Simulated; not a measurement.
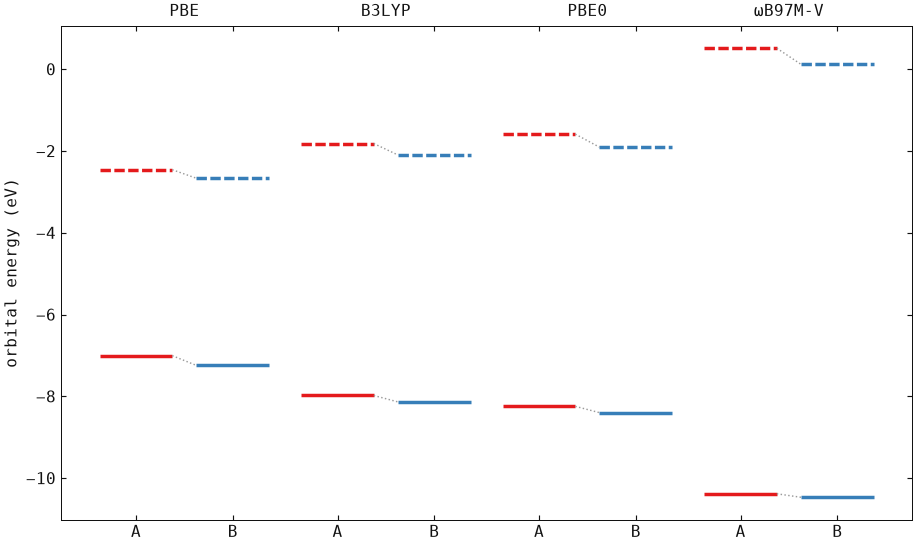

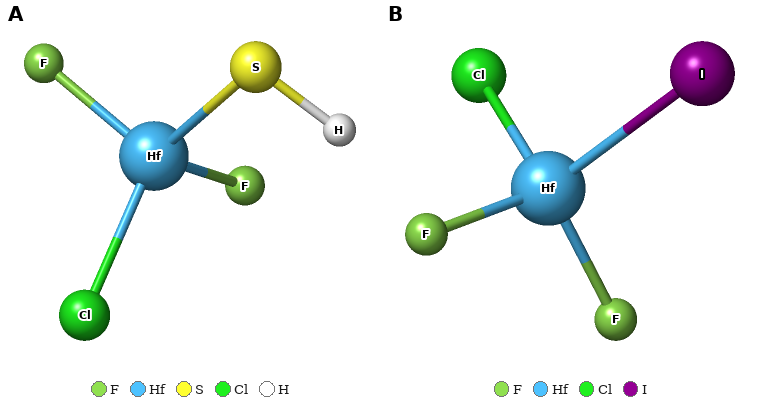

One change: A, HfHSClF₂ (SMILES [F][Hf]([F])([SH])[Cl]), becomes B, HfIClF₂ (SMILES [F][Hf]([F])([Cl])[I]). SH on Hf is replaced by I. HOMO (solid) and LUMO (dashed) computed in def2-TZVPP at PBE0-D4/def2-TZVP geometries, both minima by their frequencies, gas phase. Empty levels above zero depend strongly on the basis.

What does the change do to HOMO and LUMO?

Answer. PBE: the HOMO falls by 0.24 eV, the LUMO falls by 0.21 eV, and the separation goes from 4.55 to 4.58 eV. B3LYP: the HOMO falls by 0.16 eV, the LUMO falls by 0.28 eV, and the separation goes from 6.16 to 6.04 eV. PBE0: the HOMO falls by 0.15 eV, the LUMO falls by 0.32 eV, and the separation goes from 6.66 to 6.49 eV. ωB97M-V: the HOMO falls by 0.09 eV, the LUMO falls by 0.39 eV, and the separation goes from 10.90 to 10.59 eV.

Do the functionals agree on the effect?

Answer. They agree on the direction for both levels; the HOMO shift lies between −0.24 and −0.09 eV and the LUMO shift between −0.39 and −0.21 eV, while the separations themselves differ by up to 6.3 eV between functionals.

Known limits of this run: core potentials past krypton; spin-orbit coupling is left out, and with I and Hf it can shift these values.
